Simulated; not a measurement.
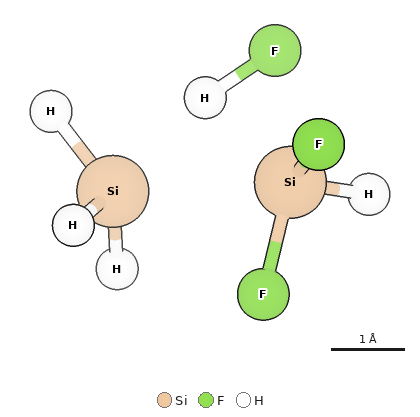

The starting structure (ball-and-stick view, seen at a tilt).

## Si2H5F3: molecular dynamics (part 1 of 3)

- system: Si2H5F3
- method: RKS r2SCAN-D4/6-31G*

It belongs to a series of runs on one base structure; here: dynamics from the highest image of the converged band.

### The input
```yaml
crystal:
  periodic: [false, false, false]
  atoms:
    - { symbol: Si, position_ang: [-0.193236, -0.049507, -0.00414] }
    - { symbol: F, position_ang: [0.220711, -0.762752, 1.732928] }
    - { symbol: H, position_ang: [0.883069, 0.941755, 0.149704] }
    - { symbol: F, position_ang: [-1.058252, 0.592444, -1.233221] }
    - { symbol: F, position_ang: [0.194978, -1.466534, -0.640324] }
    - { symbol: Si, position_ang: [-2.503287, 0.216279, 1.020247] }
    - { symbol: H, position_ang: [-3.292692, -0.569524, 0.043498] }
    - { symbol: H, position_ang: [-2.922804, -0.159893, 2.404728] }
    - { symbol: H, position_ang: [-2.673809, 1.679643, 0.852522] }
    - { symbol: H, position_ang: [-0.889577, -0.421911, 1.588357] }
basis:
  gaussian: { orbitals: "6-31G*" }
hamiltonian:
  xc: r2scan
  dispersion: d4
md:
  timestep: 0.5
  n_steps: 200
  ensemble: nve
  temperature: 300.0
  initial_velocities: maxwell_boltzmann
  seed: 7243
```

Machine: 2 threads of Arm Neoverse V1, 24 GiB of memory available, shared host.

Launched with:
```bash
dft run input.yaml --threads 2 --pin off --max-ram 3072MiB --backend cpu --events-out ev --progress --plain --runs-dir out
```

### The program's output
```
Engine: dft, aarch64-unknown-linux-gnu
Functional definition: r2SCAN
  parameter k0 = 0.174
  parameter k1 = 0.065
  parameter a1 = 4.9479
  exchange = r2scan_x(k0 = k0, k1 = k1, a1 = a1)
  correlation = r2scan_c
1020 factors; their error is unknown
mean field evaluation 1: about -23980.0005 eV, gradient 4.5e1 eV
mean field evaluation 2: about -23973.7616 eV, gradient 7.8e1 eV
mean field evaluation 4: about -23982.9144 eV, gradient 3.1e0 eV
mean field evaluation 8: about -23982.9348 eV, gradient 9.8e-2 eV
mean field evaluation 16: about -23982.8430 eV, gradient 4.6e-5 eV
mean field -23982.84302825 eV, -881.3532251332 hartree, gradient 4.6e-5 eV, S^2 0.000000; 0 other end points of the search recorded, 0 dependent functions left out
the calculation of the forces begins
reference -23982.84304003 eV, -881.3532255661 hartree; 30, 30 occupied and 63, 63 virtual orbitals, 1020 factors
md step     0: t =     0.00 fs  T =   300.0 K  F+E_penalty+E_count = -23982.89071419 eV  E_kin = 0.310224 eV  conserved = -23982.58049019 eV  (26 SCF iters)
these checks for a lower state are left out or cut short: starts, cluster_reference, orbital_swaps, neighbouring_geometries, increment
1020 factors; their error is unknown
mean field -23982.83680242 eV, -881.3529963384 hartree, gradient 1.2e-5 eV, S^2 0.000000; 0 other end points of the search recorded, 0 dependent functions left out
the calculation of the forces begins
reference -23982.83681418 eV, -881.3529967704 hartree; 30, 30 occupied and 63, 63 virtual orbitals, 1020 factors
md step     1: t =     0.50 fs  T =   294.1 K  F+E_penalty+E_count = -23982.88447625 eV  E_kin = 0.304075 eV  conserved = -23982.58040153 eV  (31 SCF iters)
[... from here on the SCF iterations and repeated set-up lines of each step are left out, up to the last step ...]
md step     2: t =     1.00 fs  T =   277.2 K  F+E_penalty+E_count = -23982.86688161 eV  E_kin = 0.286671 eV  conserved = -23982.58021043 eV  (31 SCF iters)
md step     3: t =     1.50 fs  T =   252.3 K  F+E_penalty+E_count = -23982.84086769 eV  E_kin = 0.260914 eV  conserved = -23982.57995378 eV  (31 SCF iters)
md step     4: t =     2.00 fs  T =   223.2 K  F+E_penalty+E_count = -23982.81044332 eV  E_kin = 0.230769 eV  conserved = -23982.57967440 eV  (30 SCF iters)
md step     5: t =     2.50 fs  T =   194.0 K  F+E_penalty+E_count = -23982.78000418 eV  E_kin = 0.200588 eV  conserved = -23982.57941600 eV  (30 SCF iters)
md step     6: t =     3.00 fs  T =   168.7 K  F+E_penalty+E_count = -23982.75363063 eV  E_kin = 0.174414 eV  conserved = -23982.57921711 eV  (30 SCF iters)
md step     7: t =     3.50 fs  T =   150.2 K  F+E_penalty+E_count = -23982.73446814 eV  E_kin = 0.155362 eV  conserved = -23982.57910605 eV  (29 SCF iters)
md step     8: t =     4.00 fs  T =   140.4 K  F+E_penalty+E_count = -23982.72428399 eV  E_kin = 0.145190 eV  conserved = -23982.57909443 eV  (29 SCF iters)
md step     9: t =     4.50 fs  T =   139.4 K  F+E_penalty+E_count = -23982.72327665 eV  E_kin = 0.144100 eV  conserved = -23982.57917689 eV  (29 SCF iters)
md step    10: t =     5.00 fs  T =   145.8 K  F+E_penalty+E_count = -23982.73015118 eV  E_kin = 0.150817 eV  conserved = -23982.57933445 eV  (29 SCF iters)
md step    11: t =     5.50 fs  T =   157.5 K  F+E_penalty+E_count = -23982.74241612 eV  E_kin = 0.162876 eV  conserved = -23982.57954010 eV  (30 SCF iters)
md step    12: t =     6.00 fs  T =   171.2 K  F+E_penalty+E_count = -23982.75681862 eV  E_kin = 0.177056 eV  conserved = -23982.57976260 eV  (30 SCF iters)
md step    13: t =     6.50 fs  T =   183.6 K  F+E_penalty+E_count = -23982.76984116 eV  E_kin = 0.189869 eV  conserved = -23982.57997180 eV  (30 SCF iters)
md step    14: t =     7.00 fs  T =   191.5 K  F+E_penalty+E_count = -23982.77819951 eV  E_kin = 0.198061 eV  conserved = -23982.58013845 eV  (30 SCF iters)
md step    15: t =     7.50 fs  T =   192.5 K  F+E_penalty+E_count = -23982.77932245 eV  E_kin = 0.199088 eV  conserved = -23982.58023477 eV  (30 SCF iters)
md step    16: t =     8.00 fs  T =   185.2 K  F+E_penalty+E_count = -23982.77179474 eV  E_kin = 0.191557 eV  conserved = -23982.58023726 eV  (30 SCF iters)
md step    17: t =     8.50 fs  T =   169.8 K  F+E_penalty+E_count = -23982.75572110 eV  E_kin = 0.175589 eV  conserved = -23982.58013197 eV  (27 SCF iters)
md step    18: t =     9.00 fs  T =   148.0 K  F+E_penalty+E_count = -23982.73292093 eV  E_kin = 0.152998 eV  conserved = -23982.57992334 eV  (30 SCF iters)
md step    19: t =     9.50 fs  T =   123.0 K  F+E_penalty+E_count = -23982.70682206 eV  E_kin = 0.127180 eV  conserved = -23982.57964191 eV  (30 SCF iters)
md step    20: t =    10.00 fs  T =    99.2 K  F+E_penalty+E_count = -23982.68195219 eV  E_kin = 0.102608 eV  conserved = -23982.57934456 eV  (31 SCF iters)
md step    21: t =    10.50 fs  T =    81.2 K  F+E_penalty+E_count = -23982.66303811 eV  E_kin = 0.083936 eV  conserved = -23982.57910239 eV  (30 SCF iters)
md step    22: t =    11.00 fs  T =    72.4 K  F+E_penalty+E_count = -23982.65389567 eV  E_kin = 0.074915 eV  conserved = -23982.57898081 eV  (31 SCF iters)
md step    23: t =    11.50 fs  T =    74.9 K  F+E_penalty+E_count = -23982.65643008 eV  E_kin = 0.077415 eV  conserved = -23982.57901490 eV  (31 SCF iters)
md step    24: t =    12.00 fs  T =    87.9 K  F+E_penalty+E_count = -23982.67010138 eV  E_kin = 0.090905 eV  conserved = -23982.57919616 eV  (31 SCF iters)
md step    25: t =    12.50 fs  T =   108.9 K  F+E_penalty+E_count = -23982.69205489 eV  E_kin = 0.112579 eV  conserved = -23982.57947615 eV  (31 SCF iters)
md step    26: t =    13.00 fs  T =   133.5 K  F+E_penalty+E_count = -23982.71786334 eV  E_kin = 0.138078 eV  conserved = -23982.57978522 eV  (30 SCF iters)
md step    27: t =    13.50 fs  T =   157.2 K  F+E_penalty+E_count = -23982.74260509 eV  E_kin = 0.162551 eV  conserved = -23982.58005417 eV  (30 SCF iters)
md step    28: t =    14.00 fs  T =   175.7 K  F+E_penalty+E_count = -23982.76193718 eV  E_kin = 0.181703 eV  conserved = -23982.58023381 eV  (29 SCF iters)
md step    29: t =    14.50 fs  T =   186.2 K  F+E_penalty+E_count = -23982.77288637 eV  E_kin = 0.192585 eV  conserved = -23982.58030137 eV  (30 SCF iters)
md step    30: t =    15.00 fs  T =   187.6 K  F+E_penalty+E_count = -23982.77424195 eV  E_kin = 0.193985 eV  conserved = -23982.58025724 eV  (29 SCF iters)
md step    31: t =    15.50 fs  T =   180.3 K  F+E_penalty+E_count = -23982.76657077 eV  E_kin = 0.186451 eV  conserved = -23982.58011998 eV  (30 SCF iters)
md step    32: t =    16.00 fs  T =   166.4 K  F+E_penalty+E_count = -23982.75194167 eV  E_kin = 0.172022 eV  conserved = -23982.57991921 eV  (30 SCF iters)
md step    33: t =    16.50 fs  T =   148.7 K  F+E_penalty+E_count = -23982.73346327 eV  E_kin = 0.153773 eV  conserved = -23982.57969056 eV  (30 SCF iters)
md step    34: t =    17.00 fs  T =   130.8 K  F+E_penalty+E_count = -23982.71471074 eV  E_kin = 0.135238 eV  conserved = -23982.57947235 eV  (30 SCF iters)
md step    35: t =    17.50 fs  T =   115.9 K  F+E_penalty+E_count = -23982.69910939 eV  E_kin = 0.119809 eV  conserved = -23982.57930050 eV  (29 SCF iters)
md step    36: t =    18.00 fs  T =   106.5 K  F+E_penalty+E_count = -23982.68936248 eV  E_kin = 0.110160 eV  conserved = -23982.57920298 eV  (29 SCF iters)
md step    37: t =    18.50 fs  T =   104.3 K  F+E_penalty+E_count = -23982.68701460 eV  E_kin = 0.107822 eV  conserved = -23982.57919274 eV  (30 SCF iters)
md step    38: t =    19.00 fs  T =   109.2 K  F+E_penalty+E_count = -23982.69223514 eV  E_kin = 0.112968 eV  conserved = -23982.57926714 eV  (30 SCF iters)
md step    39: t =    19.50 fs  T =   120.3 K  F+E_penalty+E_count = -23982.70385188 eV  E_kin = 0.124442 eV  conserved = -23982.57941000 eV  (30 SCF iters)
md step    40: t =    20.00 fs  T =   135.4 K  F+E_penalty+E_count = -23982.71960800 eV  E_kin = 0.140013 eV  conserved = -23982.57959476 eV  (29 SCF iters)
md step    41: t =    20.50 fs  T =   151.6 K  F+E_penalty+E_count = -23982.73657381 eV  E_kin = 0.156781 eV  conserved = -23982.57979262 eV  (30 SCF iters)
md step    42: t =    21.00 fs  T =   166.0 K  F+E_penalty+E_count = -23982.75161562 eV  E_kin = 0.171640 eV  conserved = -23982.57997591 eV  (30 SCF iters)
md step    43: t =    21.50 fs  T =   175.7 K  F+E_penalty+E_count = -23982.76185380 eV  E_kin = 0.181735 eV  conserved = -23982.58011855 eV  (29 SCF iters)
md step    44: t =    22.00 fs  T =   178.8 K  F+E_penalty+E_count = -23982.76508006 eV  E_kin = 0.184882 eV  conserved = -23982.58019852 eV  (30 SCF iters)
md step    45: t =    22.50 fs  T =   174.0 K  F+E_penalty+E_count = -23982.76011784 eV  E_kin = 0.179920 eV  conserved = -23982.58019749 eV  (29 SCF iters)
md step    46: t =    23.00 fs  T =   161.5 K  F+E_penalty+E_count = -23982.74710752 eV  E_kin = 0.167002 eV  conserved = -23982.58010544 eV  (29 SCF iters)
md step    47: t =    23.50 fs  T =   142.9 K  F+E_penalty+E_count = -23982.72764963 eV  E_kin = 0.147725 eV  conserved = -23982.57992505 eV  (30 SCF iters)
md step    48: t =    24.00 fs  T =   120.9 K  F+E_penalty+E_count = -23982.70472541 eV  E_kin = 0.125046 eV  conserved = -23982.57967962 eV  (30 SCF iters)
md step    49: t =    24.50 fs  T =    99.5 K  F+E_penalty+E_count = -23982.68230699 eV  E_kin = 0.102893 eV  conserved = -23982.57941380 eV  (30 SCF iters)
md step    50: t =    25.00 fs  T =    82.7 K  F+E_penalty+E_count = -23982.66465211 eV  E_kin = 0.085467 eV  conserved = -23982.57918512 eV  (29 SCF iters)
md step    51: t =    25.50 fs  T =    73.8 K  F+E_penalty+E_count = -23982.65540128 eV  E_kin = 0.076353 eV  conserved = -23982.57904860 eV  (30 SCF iters)
md step    52: t =    26.00 fs  T =    75.1 K  F+E_penalty+E_count = -23982.65671434 eV  E_kin = 0.077674 eV  conserved = -23982.57904063 eV  (30 SCF iters)
md step    53: t =    26.50 fs  T =    86.6 K  F+E_penalty+E_count = -23982.66871572 eV  E_kin = 0.089551 eV  conserved = -23982.57916473 eV  (30 SCF iters)
md step    54: t =    27.00 fs  T =   106.4 K  F+E_penalty+E_count = -23982.68944115 eV  E_kin = 0.110050 eV  conserved = -23982.57939116 eV  (30 SCF iters)
md step    55: t =    27.50 fs  T =   131.2 K  F+E_penalty+E_count = -23982.71529612 eV  E_kin = 0.135629 eV  conserved = -23982.57966747 eV  (27 SCF iters)
md step    56: t =    28.00 fs  T =   156.6 K  F+E_penalty+E_count = -23982.74187193 eV  E_kin = 0.161938 eV  conserved = -23982.57993405 eV  (30 SCF iters)
md step    57: t =    28.50 fs  T =   178.7 K  F+E_penalty+E_count = -23982.76487938 eV  E_kin = 0.184740 eV  conserved = -23982.58013922 eV  (30 SCF iters)
md step    58: t =    29.00 fs  T =   194.1 K  F+E_penalty+E_count = -23982.78096875 eV  E_kin = 0.200719 eV  conserved = -23982.58024993 eV  (30 SCF iters)
md step    59: t =    29.50 fs  T =   201.2 K  F+E_penalty+E_count = -23982.78827920 eV  E_kin = 0.208028 eV  conserved = -23982.58025166 eV  (30 SCF iters)
md step    60: t =    30.00 fs  T =   199.7 K  F+E_penalty+E_count = -23982.78667210 eV  E_kin = 0.206522 eV  conserved = -23982.58015059 eV  (30 SCF iters)
md step    61: t =    30.50 fs  T =   191.2 K  F+E_penalty+E_count = -23982.77765185 eV  E_kin = 0.197685 eV  conserved = -23982.57996696 eV  (30 SCF iters)
md step    62: t =    31.00 fs  T =   178.2 K  F+E_penalty+E_count = -23982.76404223 eV  E_kin = 0.184308 eV  conserved = -23982.57973446 eV  (31 SCF iters)
md step    63: t =    31.50 fs  T =   164.4 K  F+E_penalty+E_count = -23982.74947025 eV  E_kin = 0.169979 eV  conserved = -23982.57949125 eV  (31 SCF iters)
md step    64: t =    32.00 fs  T =   153.2 K  F+E_penalty+E_count = -23982.73774743 eV  E_kin = 0.158469 eV  conserved = -23982.57927794 eV  (31 SCF iters)
md step    65: t =    32.50 fs  T =   148.0 K  F+E_penalty+E_count = -23982.73222329 eV  E_kin = 0.153093 eV  conserved = -23982.57913015 eV  (31 SCF iters)
md step    66: t =    33.00 fs  T =   151.0 K  F+E_penalty+E_count = -23982.73522397 eV  E_kin = 0.156153 eV  conserved = -23982.57907051 eV  (30 SCF iters)
md step    67: t =    33.50 fs  T =   163.0 K  F+E_penalty+E_count = -23982.74768695 eV  E_kin = 0.168581 eV  conserved = -23982.57910631 eV  (30 SCF iters)
md step    68: t =    34.00 fs  T =   183.6 K  F+E_penalty+E_count = -23982.76905228 eV  E_kin = 0.189825 eV  conserved = -23982.57922690 eV  (30 SCF iters)
md step    69: t =    34.50 fs  T =   210.8 K  F+E_penalty+E_count = -23982.79742208 eV  E_kin = 0.218012 eV  conserved = -23982.57940997 eV  (30 SCF iters)
md step    70: t =    35.00 fs  T =   242.0 K  F+E_penalty+E_count = -23982.82991761 eV  E_kin = 0.250291 eV  conserved = -23982.57962644 eV  (30 SCF iters)
md step    71: t =    35.50 fs  T =   274.0 K  F+E_penalty+E_count = -23982.86314395 eV  E_kin = 0.283296 eV  conserved = -23982.57984764 eV  (29 SCF iters)
md step    72: t =    36.00 fs  T =   303.3 K  F+E_penalty+E_count = -23982.89366753 eV  E_kin = 0.313620 eV  conserved = -23982.58004732 eV  (30 SCF iters)
md step    73: t =    36.50 fs  T =   327.1 K  F+E_penalty+E_count = -23982.91845578 eV  E_kin = 0.338254 eV  conserved = -23982.58020204 eV  (28 SCF iters)
md step    74: t =    37.00 fs  T =   343.3 K  F+E_penalty+E_count = -23982.93526141 eV  E_kin = 0.354969 eV  conserved = -23982.58029262 eV  (29 SCF iters)
md step    75: t =    37.50 fs  T =   350.7 K  F+E_penalty+E_count = -23982.94294235 eV  E_kin = 0.362639 eV  conserved = -23982.58030379 eV  (29 SCF iters)
md step    76: t =    38.00 fs  T =   349.6 K  F+E_penalty+E_count = -23982.94170599 eV  E_kin = 0.361481 eV  conserved = -23982.58022487 eV  (29 SCF iters)
md step    77: t =    38.50 fs  T =   341.6 K  F+E_penalty+E_count = -23982.93325231 eV  E_kin = 0.353199 eV  conserved = -23982.58005381 eV  (29 SCF iters)
md step    78: t =    39.00 fs  T =   329.7 K  F+E_penalty+E_count = -23982.92077117 eV  E_kin = 0.340972 eV  conserved = -23982.57979920 eV  (29 SCF iters)
md step    79: t =    39.50 fs  T =   318.4 K  F+E_penalty+E_count = -23982.90873067 eV  E_kin = 0.329238 eV  conserved = -23982.57949244 eV  (28 SCF iters)
md step    80: t =    40.00 fs  T =   312.5 K  F+E_penalty+E_count = -23982.90230903 eV  E_kin = 0.323112 eV  conserved = -23982.57919725 eV  (28 SCF iters)
md step    81: t =    40.50 fs  T =   316.5 K  F+E_penalty+E_count = -23982.90634105 eV  E_kin = 0.327334 eV  conserved = -23982.57900659 eV  (29 SCF iters)
md step    82: t =    41.00 fs  T =   333.5 K  F+E_penalty+E_count = -23982.92385503 eV  E_kin = 0.344841 eV  conserved = -23982.57901385 eV  (29 SCF iters)
md step    83: t =    41.50 fs  T =   363.1 K  F+E_penalty+E_count = -23982.95469045 eV  E_kin = 0.375436 eV  conserved = -23982.57925435 eV  (29 SCF iters)
md step    84: t =    42.00 fs  T =   401.7 K  F+E_penalty+E_count = -23982.99502657 eV  E_kin = 0.415359 eV  conserved = -23982.57966772 eV  (29 SCF iters)
md step    85: t =    42.50 fs  T =   443.1 K  F+E_penalty+E_count = -23983.03834769 eV  E_kin = 0.458229 eV  conserved = -23982.58011822 eV  (29 SCF iters)
md step    86: t =    43.00 fs  T =   480.7 K  F+E_penalty+E_count = -23983.07752054 eV  E_kin = 0.497055 eV  conserved = -23982.58046569 eV  (29 SCF iters)
md step    87: t =    43.50 fs  T =   509.0 K  F+E_penalty+E_count = -23983.10697125 eV  E_kin = 0.526348 eV  conserved = -23982.58062365 eV  (28 SCF iters)
md step    88: t =    44.00 fs  T =   525.6 K  F+E_penalty+E_count = -23983.12406353 eV  E_kin = 0.543487 eV  conserved = -23982.58057633 eV  (28 SCF iters)
md step    89: t =    44.50 fs  T =   530.9 K  F+E_penalty+E_count = -23983.12939584 eV  E_kin = 0.549035 eV  conserved = -23982.58036095 eV  (28 SCF iters)
md step    90: t =    45.00 fs  T =   528.2 K  F+E_penalty+E_count = -23983.12626540 eV  E_kin = 0.546227 eV  conserved = -23982.58003881 eV  (28 SCF iters)
md step    91: t =    45.50 fs  T =   522.2 K  F+E_penalty+E_count = -23983.11970243 eV  E_kin = 0.540022 eV  conserved = -23982.57968033 eV  (28 SCF iters)
md step    92: t =    46.00 fs  T =   518.3 K  F+E_penalty+E_count = -23983.11534263 eV  E_kin = 0.535986 eV  conserved = -23982.57935677 eV  (28 SCF iters)
md step    93: t =    46.50 fs  T =   521.4 K  F+E_penalty+E_count = -23983.11828000 eV  E_kin = 0.539145 eV  conserved = -23982.57913532 eV  (27 SCF iters)
md step    94: t =    47.00 fs  T =   534.7 K  F+E_penalty+E_count = -23983.13198673 eV  E_kin = 0.552912 eV  conserved = -23982.57907444 eV  (28 SCF iters)
md step    95: t =    47.50 fs  T =   559.2 K  F+E_penalty+E_count = -23983.15741484 eV  E_kin = 0.578208 eV  conserved = -23982.57920655 eV  (28 SCF iters)
md step    96: t =    48.00 fs  T =   592.8 K  F+E_penalty+E_count = -23983.19255290 eV  E_kin = 0.613046 eV  conserved = -23982.57950687 eV  (28 SCF iters)
md step    97: t =    48.50 fs  T =   631.5 K  F+E_penalty+E_count = -23983.23287274 eV  E_kin = 0.653001 eV  conserved = -23982.57987218 eV  (29 SCF iters)
md step    98: t =    49.00 fs  T =   670.0 K  F+E_penalty+E_count = -23983.27297208 eV  E_kin = 0.692850 eV  conserved = -23982.58012254 eV  (28 SCF iters)
md step    99: t =    49.50 fs  T =   705.1 K  F+E_penalty+E_count = -23983.30921939 eV  E_kin = 0.729112 eV  conserved = -23982.58010788 eV  (28 SCF iters)
md step   100: t =    50.00 fs  T =   736.9 K  F+E_penalty+E_count = -23983.34189171 eV  E_kin = 0.762049 eV  conserved = -23982.57984282 eV  (28 SCF iters)
md step   101: t =    50.50 fs  T =   769.0 K  F+E_penalty+E_count = -23983.37479571 eV  E_kin = 0.795214 eV  conserved = -23982.57958124 eV  (28 SCF iters)
md step   102: t =    51.00 fs  T =   804.5 K  F+E_penalty+E_count = -23983.41154307 eV  E_kin = 0.831898 eV  conserved = -23982.57964543 eV  (28 SCF iters)
md step   103: t =    51.50 fs  T =   842.3 K  F+E_penalty+E_count = -23983.45106624 eV  E_kin = 0.870976 eV  conserved = -23982.58009022 eV  (28 SCF iters)
md step   104: t =    52.00 fs  T =   876.4 K  F+E_penalty+E_count = -23983.48691956 eV  E_kin = 0.906286 eV  conserved = -23982.58063307 eV  (28 SCF iters)
md step   105: t =    52.50 fs  T =   899.8 K  F+E_penalty+E_count = -23983.51137309 eV  E_kin = 0.930462 eV  conserved = -23982.58091079 eV  (28 SCF iters, 3 dispersion substeps)
md step   106: t =    53.00 fs  T =   908.9 K  F+E_penalty+E_count = -23983.52066036 eV  E_kin = 0.939883 eV  conserved = -23982.58077744 eV  (28 SCF iters, 3 dispersion substeps)
md step   107: t =    53.50 fs  T =   906.0 K  F+E_penalty+E_count = -23983.51721603 eV  E_kin = 0.936878 eV  conserved = -23982.58033837 eV  (28 SCF iters, 3 dispersion substeps)
md step   108: t =    54.00 fs  T =   897.8 K  F+E_penalty+E_count = -23983.50820666 eV  E_kin = 0.928402 eV  conserved = -23982.57980431 eV  (28 SCF iters, 3 dispersion substeps)
md step   109: t =    54.50 fs  T =   892.5 K  F+E_penalty+E_count = -23983.50232097 eV  E_kin = 0.922959 eV  conserved = -23982.57936226 eV  (28 SCF iters, 3 dispersion substeps)
md step   110: t =    55.00 fs  T =   897.1 K  F+E_penalty+E_count = -23983.50676848 eV  E_kin = 0.927633 eV  conserved = -23982.57913518 eV  (28 SCF iters, 3 dispersion substeps)
```

Time and hardware: the r2SCAN-D4/6-31G* dynamics run behind this (10 atoms in its input) took 12 min on 2 threads of Arm Neoverse V1. The machine was shared, so the time is rough. The program was a development build.
